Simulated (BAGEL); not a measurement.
# One shape, several levels: CH2BFN− (SMILES N#C[BH2-]F)

We compute a comparison of 4 runs (B3LYP/6-31G*, B3LYP/6-311+G**, PBE0/6-311+G**, RI-MP2/6-311+G**) of CH2BFN−. 

The results are computed with BAGEL 1.2.2.

5 further runs of the same task are left out: 4 that didn't finish, 1 set aside as unsound or not needed.

### Step 1. Starting point

The species is CH2BFN− (6 atoms), meant as a singlet with charge -1. SMILES: `N#C[BH2-]F`. The coordinates come from a GFN2-xTB relaxation.

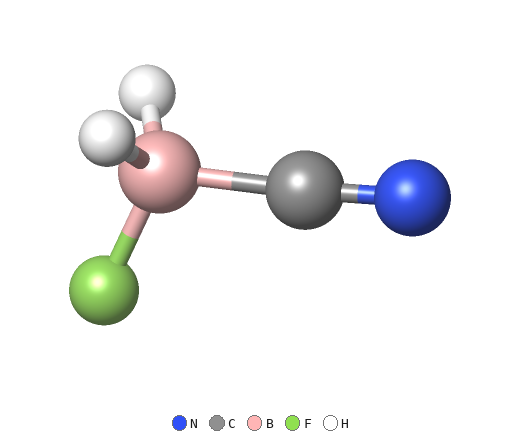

The structure, seen from a chosen angle (nitrogen blue, carbon grey, boron pink, fluorine green, hydrogen white).

### Step 2. The energy at B3LYP/6-31G(d) (density fitting with qzvpp-jkfit, spherical functions) (run 1)

File calc.json:

```json
{ "bagel" : [

{
  "title" : "molecule",
  "basis" : "6-31gs.json",
  "df_basis" : "qzvpp-jkfit",
  "angstrom" : true,
  "geometry" : [
    { "atom" : "N", "xyz" : [       0.722410,      -1.937290,       0.820490 ] },
    { "atom" : "C", "xyz" : [       0.334710,      -0.937190,       0.389970 ] },
    { "atom" : "B", "xyz" : [      -0.120860,       0.456860,      -0.171960 ] },
    { "atom" : "F", "xyz" : [      -1.451330,       0.359680,      -0.727330 ] },
    { "atom" : "H", "xyz" : [       0.651130,       0.794000,      -1.057090 ] },
    { "atom" : "H", "xyz" : [      -0.136070,       1.263930,       0.745910 ] }
  ]
},

{
  "title" : "ks",
  "xc_func" : "b3lyp",
  "charge" : -1
},

{
  "title" : "print",
  "file" : "orbitals.molden",
  "orbitals" : true
}

]}
```

The basis set 6-31G* is read from a file made from the Basis Set Exchange's data (not shown).

Command:

```sh
BAGEL_NUM_THREADS=1 BAGEL calc.json > calc.out
```

Output:

```text
* using 1 threads per process

  ===============================================================
  ===============================================================

  *** Geometry ***

[... 19 lines left out ...]
    * Removing 9824 points whose weight is below 1.00e-10
[... 2 lines left out ...]
  === Nuclear Repulsion ===
    87.6306700846

       - DIIS with orbital gradients will be used.

  === KS iteration (b3lyp / 6-31gs.json) ===
      0       -197.20468814          0.15301310           0.16
      1       -184.59093823          0.21748881           0.16
      2       -200.75436322          0.17156132           0.16
[... 14 lines of this table left out ...]
     17       -218.83976038          0.00000001           0.15
    * SCF iteration converged.

    * Permanent dipole moment:
           (    0.313042,    -0.010998,     0.140162) a.u.

    * METHOD: KS                                   3.10

    * METHOD: PRINT                                0.01

  ===============================================================
```

It took 3.6 s on 1 thread of Arm Neoverse V1, shared host; peak memory 0.24 GiB.

### Step 3. The energy at B3LYP/6-311+G(d,p) (density fitting with qzvpp-jkfit) (run 2)

File input.json:

```json
{ "bagel": [

{
  "title": "molecule",
  "basis": "6-311+gss.json",
  "df_basis": "qzvpp-jkfit",
  "angstrom": true,
  "geometry": [
    { "atom": "N", "xyz": [    0.722410,   -1.937290,    0.820490 ] },
    { "atom": "C", "xyz": [    0.334710,   -0.937190,    0.389970 ] },
    { "atom": "B", "xyz": [   -0.120860,    0.456860,   -0.171960 ] },
    { "atom": "F", "xyz": [   -1.451330,    0.359680,   -0.727330 ] },
    { "atom": "H", "xyz": [    0.651130,    0.794000,   -1.057090 ] },
    { "atom": "H", "xyz": [   -0.136070,    1.263930,    0.745910 ] }
  ]
},
{ "title": "ks", "xc_func": "b3lyp", "charge": -1 },
{ "title": "print", "file": "orbitals.molden", "orbitals": true }

]}
```

The basis set 6-311+G** is read from a file made from the Basis Set Exchange's data (not shown).

Command:

```sh
BAGEL_NUM_THREADS=1 BAGEL input.json > input.out
```

Output:

```text
* using 1 threads per process

  ===============================================================
  ===============================================================

  *** Geometry ***

[... 19 lines left out ...]
    * Removing 9824 points whose weight is below 1.00e-10
[... 2 lines left out ...]
  === Nuclear Repulsion ===
    87.6306700846

       - DIIS with orbital gradients will be used.

  === KS iteration (b3lyp / 6-311+gss.json) ===
      0       -179.67446415          0.23662980           0.25
      1       -173.19917200          0.16244395           0.25
      2       -190.60293999          0.19956585           0.25
[... 18 lines of this table left out ...]
     21       -218.93535918          0.00000001           0.25
    * SCF iteration converged.

    * Permanent dipole moment:
           (    0.206569,    -0.114131,     0.120557) a.u.

    * METHOD: KS                                   5.95

    * METHOD: PRINT                                0.03

  ===============================================================
```

Run time: 6.3 s. Hardware: 1 thread of Arm Neoverse V1, shared host; peak memory 0.37 GiB.

Run 3 isn't shown in full; the table further down has it.

### Step 4. A single-point energy at RI-MP2/6-311+G(d,p) (density fitting with qzvpp-jkfit) (run 4)

File mp2.json:

```json
{ "bagel": [

{
  "title": "molecule",
  "basis": "6-311+gss.json",
  "df_basis": "qzvpp-jkfit",
  "angstrom": "true",
  "geometry": [
    { "atom": "N", "xyz": [       0.722410,      -1.937290,       0.820490 ] },
    { "atom": "C", "xyz": [       0.334710,      -0.937190,       0.389970 ] },
    { "atom": "B", "xyz": [      -0.120860,       0.456860,      -0.171960 ] },
    { "atom": "F", "xyz": [      -1.451330,       0.359680,      -0.727330 ] },
    { "atom": "H", "xyz": [       0.651130,       0.794000,      -1.057090 ] },
    { "atom": "H", "xyz": [      -0.136070,       1.263930,       0.745910 ] }
  ]
},

{
  "title": "hf",
  "charge": -1
},

{
  "title": "mp2",
  "charge": -1,
  "ncore": 4
}

]}
```

The basis set 6-311+G** is read from a file made from the Basis Set Exchange's data (not shown).

Command:

```sh
BAGEL_NUM_THREADS=1 BAGEL mp2.json > mp2.out
```

Output:

```text
* using 1 threads per process

  ===============================================================
  ===============================================================

  *** Geometry ***

[... 30 lines left out ...]
    * SCF iteration converged.
[... 1 line left out ...]
    * Permanent dipole moment:
[... 2 lines left out ...]
    * METHOD: HF                                   0.62

  *** RHF ***

  === Nuclear Repulsion ===
    87.6306700846

      * DIIS with orbital gradients will be used.

  === RHF iteration (6-311+gss.json) ===
      0       -217.75436748          0.00000000           0.03
    * SCF iteration converged.

    * Permanent dipole moment:
           (    0.173701,    -0.134081,     0.111513) a.u.

  === DF-MP2 calculation ===

    * freezing 4 orbitals
    * 3-index integral transformation done
    * assembly done

      MP2 correlation energy:   -0.6152430646      0.03

      MP2 total energy:       -218.3696105438

    * METHOD: MP2                                  0.11

  ===============================================================
```

It took 0.98 s on 1 thread of Arm Neoverse V1, shared host; peak memory 0.096 GiB.

### Step 5. The series

| run | level | frozen core orbitals | energy (Eh) | HOMO energy (eV) | LUMO energy (eV) | HOMO–LUMO gap (eV) | wall time |
| --- | --- | --- | --- | --- | --- | --- | --- |
| 1 | B3LYP/6-31G* (density fitting with qzvpp-jkfit, spherical functions) | – | -218.839760 | -1.72 | 6.39 | 8.11 | 3.6 s |
| 2 | B3LYP/6-311+G** (density fitting with qzvpp-jkfit) | – | -218.935359 | -2.51 | 3.82 | 6.33 | 6.3 s |
| 3 | PBE0/6-311+G** (density fitting with qzvpp-jkfit) | – | -218.676083 | -2.68 | 4.02 | 6.70 | 6.3 s |
| 4 | RI-MP2/6-311+G** (density fitting with qzvpp-jkfit) | 4 | -218.369611 | – | – | – | 0.98 s |

### Step 6. What came out

| quantity | value |
| --- | --- |
| run 4: total energy | -218.36961 Eh |
| run 4: correlation energy (4 core orbitals frozen) | -615.2 mEh |

Over runs 1, 2, 3 the HOMO–LUMO gap runs from 6.33 eV (B3LYP/6-311+G**) to 8.11 eV (B3LYP/6-31G*). The empty levels of an anion lie above zero and hang on the basis. Totals of different functionals can't be ranked against each other. All runs together took 17 s, the longest 6.3 s.
